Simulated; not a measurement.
# GaAgP: from a guess to a relaxed structure, part 2 of 3

The task: take a trial cell of GaAgP to zero force and stress.

DFT PBE, scalar-relativistic, plane waves, PAW. Earlier steps stand in the parts before.

**3. A loose first relaxation**

Input file input.yaml:

```yaml
crystal:
  lattice:
    - [4.16413256, 0.0, 0.0]
    - [0.0, 4.16413256, 0.0]
    - [0.0, 0.0, 5.88897275]
  atoms:
    - { symbol: Ga, position: [0.5, 0.5, 0.5] }
    - { symbol: Ga, position: [0.0, 0.0, 0.5] }
    - { symbol: Ag, position: [0.0, 0.0, 0.0] }
    - { symbol: Ag, position: [0.5, 0.5, 0.0] }
    - { symbol: P, position: [0.5, 0.0, 0.75] }
    - { symbol: P, position: [0.0, 0.5, 0.25] }
basis:
  ecutwfc: 420
kpoints:
  mp_grid: { grid: [4, 4, 4] }
hamiltonian:
  xc: pbe
scf:
  occupations: { method: gaussian, width: 0.1 }
  lower_state_search: "off"
output:
  forces: true
  stress: true
  eigenvalues: true
relax:
  adjacent_minimum: "off"
  f_tol: 0.04
  max_steps: 70
  cell: { stress_tol: 0.4 }
```

Started as:

```console
> dft run input.yaml --threads 1 --pin off --max-ram 2048MiB --backend cpu --events-out ev --progress --plain --runs-dir out
```

Log:

```text
Warning: RAYON_NUM_THREADS=1 ignored (pool sized by the plan → 1); use --threads N
Engine: dft, aarch64-unknown-linux-gnu
Pseudopotentials: kind: paw
Pseudopotential: Ga, paw, valence charge 13, recommended cutoff 420 eV (normal), Ga.paw
Pseudopotential: Ag, paw, valence charge 19, recommended cutoff 420 eV (normal), Ag.paw
Pseudopotential: P, paw, valence charge 5, recommended cutoff 420 eV (normal), P.paw
Functional definition: PBE
  parameter kappa = 0.804
  parameter beta = 0.06672455060314922
  exchange = pbe_x(kappa = kappa, mu = beta*pi^2/3)
  correlation = pbe_c(beta = beta)
Crystal: 6 atoms, lattice volume = 102.115 Å³
Basis set: ecut = 420 eV, 1947 PW (Γ), exchange–correlation on 60×60×80 points (8 copies of the dense FFT grid, shifted against one another)
Bands: 45, of which v1, the nominal top of the filled ones, is band 37 counted from 1 (36 counted from 0)
Symmetry: 16 space group operations
Space group: P4/nmm (ITA 129), of the structure as read, at distance tolerance 4.7e-5 Å
k-points: 18 of 64
Non-local potential: Ga, projectors of the file, l = 0: 2, l = 1: 2, l = 2: 3, l = 3: 1
Non-local potential: Ag, projectors of the file, l = 0: 3, l = 1: 2, l = 2: 2, l = 3: 1
Non-local potential: P, projectors of the file, l = 0: 2, l = 1: 2, l = 2: 2
PAW form: soft (Blöchl's): semilocal exchange-correlation on the pseudo side does not see the compensation charge
PAW one-centre angular grid: Ga, 590 points (default); XC on 64 Gauss nodes
PAW one-centre angular grid: Ag, 590 points (default); XC on 64 Gauss nodes
PAW one-centre angular grid: P, 110 points (default); XC on 64 Gauss nodes
Initial density: superposition of atomic densities (neutral atoms: chi_scale 0, normalization atom), corrected by the library's trained network
Initial wavefunctions: pseudopotential atomic-orbital guess
Functional: x = pbe(κ = 0.804, μ = 0.2195149727645171), c = pbe(β = 0.06672455060314922)
SCF iter   1: F=—  HF=-24257.310461 eV  |F-HF|=—  |Δ(HF+E_count)|=         —  Δρ=2.36e-3  dr2=5.83e-3  ethr=1.77e-3  ⟨swp⟩=7.1  Hψ=3190  notcnv=0  defer=3
preconditioner: auto → LDOS  [metal: Δε(μ)=0.050 eV  Ē_g=12.242 eV  σ=0.100 eV  W_gap=0.26  n_scr=28 (ndim 8)  ℏωp=28.0 eV  f_vac=0.023  D(μ)=5.57/eV (n_scr^D=48)  β→1.0]
SCF iter   2: F=—  HF=-24257.310207 eV  |F-HF|=—  |Δ(HF+E_count)|=   2.55e-4  Δρ=8.39e-4  dr2=9.15e-4  ethr=7.88e-6  ⟨swp⟩=2.7  Hψ=1795  notcnv=0  defer=4
SCF iter   3: F=—  HF=-24257.310203 eV  |F-HF|=—  |Δ(HF+E_count)|=   3.37e-6  Δρ=8.52e-4  dr2=7.26e-4  ethr=1.24e-6  ⟨swp⟩=2.0  Hψ=1444  notcnv=0  defer=4
SCF iter   4: F=—  HF=-24257.309969 eV  |F-HF|=—  |Δ(HF+E_count)|=   2.34e-4  Δρ=2.29e-4  dr2=8.65e-5  ethr=9.82e-7  ⟨swp⟩=2.0  Hψ=1296  notcnv=0  defer=4
SCF iter   5: F=—  HF=-24257.309936 eV  |F-HF|=—  |Δ(HF+E_count)|=   3.28e-5  Δρ=7.82e-5  dr2=6.07e-6  ethr=1.17e-7  ⟨swp⟩=2.0  Hψ=1305  notcnv=0  defer=4
SCF iter   6: F=—  HF=-24257.309935 eV  |F-HF|=—  |Δ(HF+E_count)|=   1.53e-6  Δρ=3.70e-5  dr2=1.92e-6  ethr=8.20e-9  ⟨swp⟩=2.0  Hψ=1409  notcnv=0  defer=4
SCF iter   7: F=—  HF=-24257.309935 eV  |F-HF|=—  |Δ(HF+E_count)|=   3.08e-8  Δρ=1.32e-5  dr2=4.87e-7  ethr=2.59e-9  ⟨swp⟩=2.2  Hψ=1283  notcnv=0  defer=4
SCF iter   8: F=-24257.309935 eV  HF=-24257.309935 eV  |F-HF|=5.81e-8  |Δ(HF+E_count)|=   2.40e-8  Δρ=5.01e-6  dr2=5.41e-8  ethr=1.35e-10  ⟨swp⟩=8.3  Hψ=3856  notcnv=0
SCF 1 converged in 8 iterations: F = -24257.309935 eV  dr2 = 5.41e-8
relax step   1: F+E_penalty+E_count = -24257.30993479 eV  Δ(F+E_penalty+E_count) = +0.000e0 eV  max|allowed force component| = 1.127e0 eV/Å  Δτ_max = 0.0000 Å  P = +12.623 GPa  Ω = 102.115 Å³  (8 SCF iters, dr2 threshold 1.00e-7 eV, accepted)
Crystal: 6 atoms, lattice volume = 113.484 Å³
Basis set: ecut = 420 eV, 2203 PW (Γ), exchange–correlation on 60×60×80 points (8 copies of the dense FFT grid, shifted against one another)
Initial density: handed on by an earlier stage of this run
Initial wavefunctions: those handed on with the density
iter 1 solved again at ethr=4.85e-4 eV; its pass at ethr=3.10e-3 eV (dr2=3.59e-1 eV) is discarded
SCF iter   1: F=—  HF=-24258.066032 eV  |F-HF|=—  |Δ(HF+E_count)|=         —  Δρ=1.26e-2  dr2=3.62e-1  ethr=4.85e-4  ⟨swp⟩=1.3  Hψ=4368  notcnv=0
preconditioner: auto → LDOS  [insulator: Δε(μ)=0.166 eV  Ē_g=11.857 eV  σ=0.100 eV  W_gap=0.52  n_scr=28 (ndim 8)  ℏωp=26.5 eV  f_vac=0.039  D(μ)=2.88/eV (n_scr^D=20)  ε∞_Penn≈6.0  β→1.0]
SCF iter   2: F=—  HF=-24258.040485 eV  |F-HF|=—  |Δ(HF+E_count)|=   2.55e-2  Δρ=1.58e-2  dr2=2.26e-1  ethr=4.85e-4  ⟨swp⟩=2.7  Hψ=1601  notcnv=0
SCF iter   3: F=—  HF=-24257.982606 eV  |F-HF|=—  |Δ(HF+E_count)|=   5.79e-2  Δρ=1.74e-3  dr2=3.78e-3  ethr=3.06e-4  ⟨swp⟩=2.0  Hψ=1442  notcnv=0  defer=35
SCF iter   4: F=—  HF=-24257.982268 eV  |F-HF|=—  |Δ(HF+E_count)|=   3.38e-4  Δρ=5.17e-4  dr2=5.33e-4  ethr=5.11e-6  ⟨swp⟩=2.0  Hψ=1438  notcnv=0  defer=35
SCF iter   5: F=—  HF=-24257.982156 eV  |F-HF|=—  |Δ(HF+E_count)|=   1.11e-4  Δρ=1.83e-4  dr2=2.64e-5  ethr=7.20e-7  ⟨swp⟩=2.2  Hψ=1112  notcnv=0  defer=35
SCF iter   6: F=—  HF=-24257.982166 eV  |F-HF|=—  |Δ(HF+E_count)|=   9.65e-6  Δρ=7.05e-5  dr2=5.34e-6  ethr=3.56e-8  ⟨swp⟩=2.1  Hψ=1313  notcnv=0  defer=35
SCF iter   7: F=—  HF=-24257.982162 eV  |F-HF|=—  |Δ(HF+E_count)|=   4.44e-6  Δρ=2.81e-5  dr2=6.70e-7  ethr=7.21e-9  ⟨swp⟩=2.2  Hψ=1335  notcnv=0  defer=35
SCF iter   8: F=-24257.982162 eV  HF=-24257.982163 eV  |F-HF|=8.49e-8  |Δ(HF+E_count)|=   8.67e-7  Δρ=6.14e-6  dr2=6.88e-8  ethr=8.11e-10  ⟨swp⟩=9.8  Hψ=3873  notcnv=0
SCF 2 converged in 8 iterations: F = -24257.982162 eV  dr2 = 6.88e-8
relax step   2: F+E_penalty+E_count = -24257.98216242 eV  Δ(F+E_penalty+E_count) = -6.722e-1 eV  max|allowed force component| = 6.074e-1 eV/Å  Δτ_max = 0.0708 Å  P = +1.875 GPa  Ω = 113.484 Å³  energy of the carried Pulay correction = -3.695e-3 eV  (8 SCF iters, dr2 threshold 6.00e-7 eV, accepted)
Crystal: 6 atoms, lattice volume = 116.246 Å³
Basis set: ecut = 420 eV, 2323 PW (Γ), exchange–correlation on 60×60×80 points (8 copies of the dense FFT grid, shifted against one another)
iter 1 solved again at ethr=3.29e-5 eV; its pass at ethr=3.10e-3 eV (dr2=2.43e-2 eV) is discarded
SCF iter   1: F=—  HF=-24258.086739 eV  |F-HF|=—  |Δ(HF+E_count)|=         —  Δρ=3.91e-3  dr2=2.44e-2  ethr=3.29e-5  ⟨swp⟩=1.9  Hψ=4562  notcnv=0
preconditioner: auto → LDOS  [insulator: Δε(μ)=0.343 eV  Ē_g=11.693 eV  σ=0.100 eV  W_gap=0.82  n_scr=28 (ndim 8)  ℏωp=26.2 eV  f_vac=0.039  D(μ)=1.96/eV (n_scr^D=6)  ε∞_Penn≈6.0  β→1.0]
SCF iter   2: F=—  HF=-24258.086721 eV  |F-HF|=—  |Δ(HF+E_count)|=   1.82e-5  Δρ=4.18e-3  dr2=1.95e-2  ethr=3.29e-5  ⟨swp⟩=2.0  Hψ=1470  notcnv=0
SCF iter   3: F=—  HF=-24258.082171 eV  |F-HF|=—  |Δ(HF+E_count)|=   4.55e-3  Δρ=9.48e-4  dr2=1.01e-3  ethr=2.64e-5  ⟨swp⟩=2.0  Hψ=1493  notcnv=0
SCF iter   4: F=—  HF=-24258.081947 eV  |F-HF|=—  |Δ(HF+E_count)|=   2.23e-4  Δρ=1.36e-4  dr2=2.58e-5  ethr=1.37e-6  ⟨swp⟩=2.0  Hψ=1302  notcnv=0
SCF iter   5: F=—  HF=-24258.081853 eV  |F-HF|=—  |Δ(HF+E_count)|=   9.44e-5  Δρ=4.06e-5  dr2=1.38e-6  ethr=3.48e-8  ⟨swp⟩=2.1  Hψ=1403  notcnv=0
SCF iter   6: F=-24258.081855 eV  HF=-24258.081855 eV  |F-HF|=3.84e-7  |Δ(HF+E_count)|=   2.20e-6  Δρ=1.45e-5  dr2=2.00e-7  ethr=8.11e-10  ⟨swp⟩=9.4  Hψ=4139  notcnv=0
the search or the solves at the SCF's close seem to have found levels that the self-consistency loop had missed (the run counts 3). By its estimate they hold under 1e-12 electrons; where the run keeps them, the occupations were computed again with them
SCF 3 converged in 6 iterations: F = -24258.081855 eV  dr2 = 2.00e-7
relax step   3: F+E_penalty+E_count = -24258.08185484 eV  Δ(F+E_penalty+E_count) = -9.969e-2 eV  max|allowed force component| = 1.463e-1 eV/Å  Δτ_max = 0.0594 Å  P = -0.094 GPa  Ω = 116.246 Å³  energy of the carried Pulay correction = -4.534e-3 eV  (6 SCF iters, dr2 threshold 6.00e-7 eV, accepted)
Crystal: 6 atoms, lattice volume = 116.221 Å³
iter 1 solved again at ethr=2.37e-7 eV; its pass at ethr=3.10e-3 eV (dr2=1.76e-4 eV) is discarded
SCF iter   1: F=—  HF=-24258.084772 eV  |F-HF|=—  |Δ(HF+E_count)|=         —  Δρ=4.25e-4  dr2=1.73e-4  ethr=2.37e-7  ⟨swp⟩=3.2  Hψ=3918  notcnv=0
preconditioner: auto → LDOS  [insulator: Δε(μ)=0.336 eV  Ē_g=11.675 eV  σ=0.100 eV  W_gap=0.82  n_scr=28 (ndim 8)  ℏωp=26.2 eV  f_vac=0.039  D(μ)=2.03/eV (n_scr^D=14)  ε∞_Penn≈6.0  β→1.0]
SCF iter   2: F=—  HF=-24258.084687 eV  |F-HF|=—  |Δ(HF+E_count)|=   8.53e-5  Δρ=3.84e-4  dr2=1.55e-4  ethr=2.33e-7  ⟨swp⟩=2.0  Hψ=1478  notcnv=0
SCF iter   3: F=—  HF=-24258.084649 eV  |F-HF|=—  |Δ(HF+E_count)|=   3.80e-5  Δρ=1.09e-4  dr2=1.12e-5  ethr=2.09e-7  ⟨swp⟩=2.0  Hψ=1473  notcnv=0
SCF iter   4: F=-24258.084646 eV  HF=-24258.084646 eV  |F-HF|=4.81e-8  |Δ(HF+E_count)|=   3.15e-6  Δρ=1.37e-5  dr2=1.74e-7  ethr=8.11e-10  ⟨swp⟩=6.4  Hψ=4582  notcnv=0
SCF 4 converged in 4 iterations: F = -24258.084646 eV  dr2 = 1.74e-7
relax step   4: F+E_penalty+E_count = -24258.08464551 eV  Δ(F+E_penalty+E_count) = -2.791e-3 eV  max|allowed force component| = 6.202e-2 eV/Å  Δτ_max = 0.0138 Å  P = -0.056 GPa  Ω = 116.221 Å³  energy of the carried Pulay correction = -4.527e-3 eV  (4 SCF iters, dr2 threshold 6.00e-7 eV, accepted)
Crystal: 6 atoms, lattice volume = 116.207 Å³
iter 1 solved again at ethr=2.04e-7 eV; its pass at ethr=3.10e-3 eV (dr2=1.51e-4 eV) is discarded
SCF iter   1: F=—  HF=-24258.085403 eV  |F-HF|=—  |Δ(HF+E_count)|=         —  Δρ=3.78e-4  dr2=1.44e-4  ethr=2.04e-7  ⟨swp⟩=3.3  Hψ=4100  notcnv=0
preconditioner: auto → LDOS  [insulator: Δε(μ)=0.326 eV  Ē_g=11.674 eV  σ=0.100 eV  W_gap=0.82  n_scr=28 (ndim 8)  ℏωp=26.2 eV  f_vac=0.038  D(μ)=2.03/eV (n_scr^D=14)  ε∞_Penn≈6.0  β→1.0]
SCF iter   2: F=—  HF=-24258.085326 eV  |F-HF|=—  |Δ(HF+E_count)|=   7.64e-5  Δρ=4.10e-4  dr2=1.69e-4  ethr=1.95e-7  ⟨swp⟩=2.0  Hψ=1480  notcnv=0
SCF iter   3: F=—  HF=-24258.085285 eV  |F-HF|=—  |Δ(HF+E_count)|=   4.12e-5  Δρ=1.18e-4  dr2=1.26e-5  ethr=1.95e-7  ⟨swp⟩=2.0  Hψ=1474  notcnv=0
SCF iter   4: F=-24258.085281 eV  HF=-24258.085281 eV  |F-HF|=1.07e-7  |Δ(HF+E_count)|=   3.65e-6  Δρ=1.30e-5  dr2=1.62e-7  ethr=3.25e-10  ⟨swp⟩=6.5  Hψ=4885  notcnv=0
SCF 5 converged in 4 iterations: F = -24258.085281 eV  dr2 = 1.62e-7
relax step   5: F+E_penalty+E_count = -24258.08528122 eV  Δ(F+E_penalty+E_count) = -6.357e-4 eV  max|allowed force component| = 2.722e-3 eV/Å  Δτ_max = 0.0106 Å  P = -0.008 GPa  Ω = 116.207 Å³  energy of the carried Pulay correction = -4.523e-3 eV  (4 SCF iters, dr2 threshold 2.40e-7 eV, accepted)
Initial wavefunctions: pseudopotential atomic-orbital guess (no wavefunctions were taken with the density)
iter 1 solved again at ethr=1.42e-7 eV; its pass at ethr=3.10e-3 eV (dr2=1.05e-4 eV) is discarded
SCF iter   1: F=—  HF=-24258.078369 eV  |F-HF|=—  |Δ(HF+E_count)|=         —  Δρ=1.25e-3  dr2=5.50e-5  ethr=1.42e-7  ⟨swp⟩=3.8  Hψ=5251  notcnv=0
preconditioner: auto → LDOS  [insulator: Δε(μ)=0.327 eV  Ē_g=11.675 eV  σ=0.100 eV  W_gap=0.82  n_scr=28 (ndim 8)  ℏωp=26.2 eV  f_vac=0.039  D(μ)=2.03/eV (n_scr^D=14)  ε∞_Penn≈6.0  β→1.0]
SCF iter   2: F=—  HF=-24258.092391 eV  |F-HF|=—  |Δ(HF+E_count)|=   1.40e-2  Δρ=6.44e-5  dr2=9.17e-6  ethr=7.43e-8  ⟨swp⟩=2.2  Hψ=1164  notcnv=0
SCF iter   3: F=—  HF=-24258.092377 eV  |F-HF|=—  |Δ(HF+E_count)|=   1.36e-5  Δρ=4.98e-5  dr2=2.20e-6  ethr=1.24e-8  ⟨swp⟩=2.0  Hψ=1336  notcnv=0
SCF iter   4: F=—  HF=-24258.092379 eV  |F-HF|=—  |Δ(HF+E_count)|=   2.13e-6  Δρ=2.53e-5  dr2=7.12e-7  ethr=2.97e-9  ⟨swp⟩=2.0  Hψ=1484  notcnv=0
SCF iter   5: F=—  HF=-24258.092380 eV  |F-HF|=—  |Δ(HF+E_count)|=   3.71e-7  Δρ=1.06e-5  dr2=1.56e-7  ethr=9.63e-10  ⟨swp⟩=2.0  Hψ=1289  notcnv=0
SCF iter   6: F=—  HF=-24258.092380 eV  |F-HF|=—  |Δ(HF+E_count)|=   6.13e-8  Δρ=2.19e-6  dr2=6.15e-9  ethr=2.11e-10  ⟨swp⟩=2.0  Hψ=1108  notcnv=0
SCF iter   7: F=-24258.092380 eV  HF=-24258.092380 eV  |F-HF|=1.46e-11  |Δ(HF+E_count)|=   2.57e-9  Δρ=5.09e-7  dr2=3.29e-10  ethr=5.19e-12  ⟨swp⟩=7.0  Hψ=3345  notcnv=0
SCF 6 converged in 7 iterations: F = -24258.092380 eV  dr2 = 3.29e-10
relax step   6: F+E_penalty+E_count = -24258.09237972 eV  Δ(F+E_penalty+E_count) = -7.099e-3 eV  max|allowed force component| = 1.591e-3 eV/Å  Δτ_max = 0.0000 Å  P = +0.068 GPa  Ω = 116.207 Å³  stress off target by 1.27e-1 GPa  SCF on the basis re-selected at this cell (its energy is not comparable with the rows above)  (7 SCF iters)
basis re-selected at this cell: Δ(F+E_penalty+E_count) = -7.099e-3 eV, ΔP = +0.076 GPa vs the last step (what re-selecting the basis moved, of the pressure what is left beyond the Pulay correction that the steps carried, after the strain that the cell walked since its last selection, with what the two solves' SCF thresholds leave and, on support functions, any second-order correction that the steps lacked; it is no measure of the basis error at this ecutwfc). This SCF's stress stands 1.27e-1 GPa from its target on what of the cell is left free (relax.cell.stress_tol is 4.00e-1 GPa) and its largest allowed force component is 1.59e-3 eV/Å (relax.f_tol is 4.00e-2 eV/Å): within both
SCF converged after 7 iterations
Free energy (F): -24258.092380 eV
Harris-Foulkes:  -24258.092380 eV  (|F-HF|=1.46e-11)
Internal energy: -24258.082233 eV  (E = F + TS)
E sigma→0 (E₀):  -24258.087307 eV
Entropy (-TS):   -0.010146 eV (-1.691 meV/atom)
Fermi energy:    11.105659 eV
--- Per-component energies (eV) ---
  E_band       = -737.975224
  E_kinetic    = 1422.126792
  E_local      = -10000.317323  (includes V_loc(G=0)·N_el)
  E_nonlocal   = 1075.208182
  E_hartree    = 4562.239431
  E_xc         = -629.539549
  E_vxc        = -705.149283  (∫ρ·V_xc dr)
  E_paw        = -12916.792066  (= ΣΔE_a)
  E_vpaw       = -1654.323920  (= ΣTr[D̂ρ^β])
  E_aug_tail   = 0.000425  (compensation charges beyond the density's cutoff)
  E_ewald      = -7771.008125
  E_smearing   = -0.010146  (= −TS)
  E_closure    = 0.000000  (closes the sum)
  Σ components = -24258.092380   (vs F -24258.092380, Δ=0.00e0)
--- Forces (eV/Å), atoms counted from 1 ---
  atom   1  Ga    -0.00000000     0.00000000     0.00000000
  atom   2  Ga     0.00000000     0.00000000    -0.00000000
  atom   3  Ag     0.00000000     0.00000000     0.00000000
  atom   4  Ag     0.00000000     0.00000000    -0.00000000
  atom   5  P      0.00000000     0.00000000     0.00159117
  atom   6  P      0.00000000     0.00000000    -0.00159117
  max |Σ_I F_I| component: 2.78e-17 eV/Å
--- Stress (GPa, compression-positive) ---
        0.127060       0.000000       0.000000
        0.000000       0.127060       0.000000
        0.000000       0.000000      -0.051256
  P = ⅓ Tr σ = 0.0676 GPa (0.676 kbar)
--- Band table (eV; the first three rows and the last of 18) ---
  k-point 0: bands = ["-81.4767", "-81.4740", "-44.9896", "-44.9852", "-44.9659", "-44.9659", "-44.9407", "-44.9407", "-4.5686", "-4.4982", "-4.4374", "-4.4215", "-4.4215", "-4.3555", "-4.3555", "-4.3460", "-4.3357", "-4.2728", "-1.9582", "0.1619", "3.9240", "5.2387", "5.2387", "5.2984", "5.3258", "5.3379", "5.7491", "5.7491", "6.6417", "6.6834", "6.8764", "6.8764", "7.1369", "8.2466", "9.1711", "9.3056", "9.8226", "9.8226", "11.5613", "11.7477", "13.0220", "13.0220", "15.6149", "16.0706", "16.7377"]
  k-point 1: bands = ["-81.4767", "-81.4740", "-44.9897", "-44.9851", "-44.9659", "-44.9659", "-44.9407", "-44.9407", "-4.5693", "-4.4981", "-4.4347", "-4.4208", "-4.4208", "-4.3551", "-4.3551", "-4.3460", "-4.3315", "-4.2728", "-1.8274", "-0.0700", "3.9908", "4.9789", "4.9789", "5.1848", "5.3386", "5.5590", "5.9577", "5.9577", "6.6797", "6.8714", "7.1369", "7.2097", "7.2097", "7.7030", "8.1953", "9.3166", "9.3166", "10.6478", "11.6723", "11.8423", "13.4381", "13.4381", "15.5873", "16.0399", "16.0399"]
  k-point 2: bands = ["-81.4767", "-81.4740", "-44.9896", "-44.9851", "-44.9659", "-44.9659", "-44.9407", "-44.9407", "-4.5700", "-4.4981", "-4.4320", "-4.4201", "-4.4201", "-4.3547", "-4.3547", "-4.3460", "-4.3273", "-4.2728", "-1.6582", "-0.3350", "4.0616", "4.8221", "4.8221", "5.0915", "5.3392", "5.9525", "6.0372", "6.0372", "6.6534", "7.0618", "7.0971", "7.1369", "7.7594", "7.8640", "7.8640", "8.5431", "8.5431", "11.6273", "11.6953", "12.1466", "14.2854", "14.2854", "14.8376", "14.8376", "14.8693"]
  k-point 17: bands = ["-81.4753", "-81.4753", "-44.9874", "-44.9874", "-44.9682", "-44.9682", "-44.9386", "-44.9386", "-4.4747", "-4.4747", "-4.4471", "-4.4471", "-4.4086", "-4.4086", "-4.3437", "-4.3437", "-4.3206", "-4.3206", "-0.1119", "-0.1119", "3.2546", "3.2546", "4.8043", "4.8043", "5.5668", "5.5668", "5.8838", "5.8838", "6.1581", "6.1581", "6.3878", "6.3878", "6.7250", "6.7250", "7.8291", "7.8291", "13.2098", "13.2098", "13.9713", "13.9713", "14.4213", "14.4213", "15.2084", "15.2084", "16.9537"]
--- Relaxed structure (5 steps of the walk, 5 accepted, 1 SCFs on fresh bases) ---
  F+E_penalty+E_count = -24258.09237972 eV   max|allowed force component| = 1.591e-3 eV/Å   (the final SCF, on the basis selected at the relaxed cell)
  cell:  # Å, volume = 116.2066 Å³
    - [4.483367201915099, 2.702398415681844e-33, 0.0]
    - [2.702398415681844e-33, 4.483367201915099, 0.0]
    - [0.0, 0.0, 5.78125743715852]
  atoms:
    - { symbol: Ga, position: [0.5, 0.5, 0.5] }
    - { symbol: Ga, position: [2.661809609959588e-35, 1.3248826112921031e-36, 0.5] }
    - { symbol: Ag, position: [-4.998420760783843e-35, 2.0475458538150682e-36, 0.0] }
    - { symbol: Ag, position: [0.5, 0.5, 1.6352002515101096e-34] }
    - { symbol: P, position: [0.5, 6.022193687691103e-37, 0.723742489786565] }
    - { symbol: P, position: [-8.79240278402948e-36, 0.5, 0.276257510213435] }
```

Wall time 36 s (1 thread of Arm Neoverse V2, shared host); peak memory 0.41 GiB.

Relaxation path:

| step | energy from step 1 (eV/cell) | largest force component (eV/Å) | pressure (GPa) | volume (Å³) |
| --- | --- | --- | --- | --- |
| 1 | 0.0000 | 1.1275 | 12.62 | 102.11 |
| 2 | -0.6722 | 0.6074 | 1.87 | 113.48 |
| 3 | -0.7719 | 0.1463 | -0.09 | 116.25 |
| 4 | -0.7747 | 0.0620 | -0.06 | 116.22 |
| 5 | -0.7753 | 0.0027 | -0.01 | 116.21 |
| 6 | -0.7824 | 0.0016 | 0.07 | 116.21 |

Step 1 is the start. Step 6 repeats the geometry before it on a plane-wave basis chosen anew for that cell, so its energy need not be comparable with the rows above.

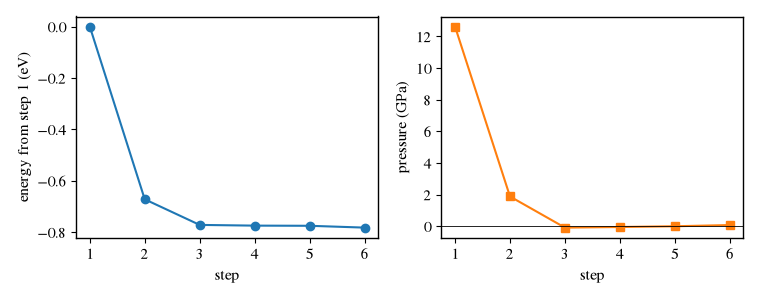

Energy and pressure along the relaxation.

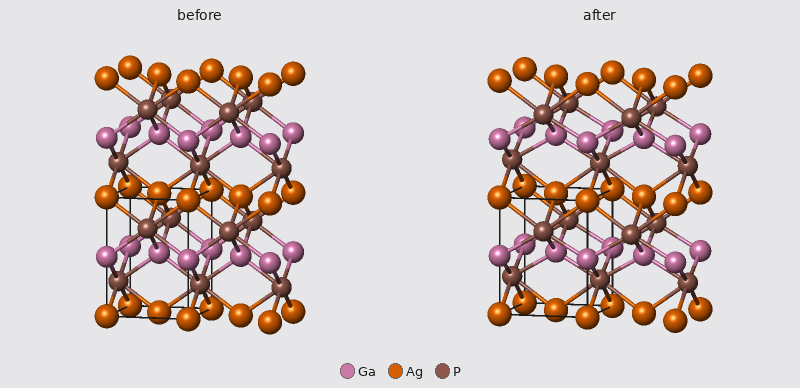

The structure before (left) and after (right) the relaxation, drawn at the same scale.

|  | before | after | change |
| --- | --- | --- | --- |
| a (Å) | 4.164 | 4.483 | +7.7 % |
| b (Å) | 4.164 | 4.483 | +7.7 % |
| c (Å) | 5.889 | 5.781 | -1.8 % |
| volume (Å³/atom) | 17.02 | 19.37 | +13.8 % |
| shortest distance (Å) | 2.550 | 2.588 | +1.5 % |
| space group (0.01 Å) | P4/nmm | P4/nmm | same |

The run keeps the 16 symmetry operations of the start, so it could not have lowered the symmetry.

(Continued in part 3 of 3.)
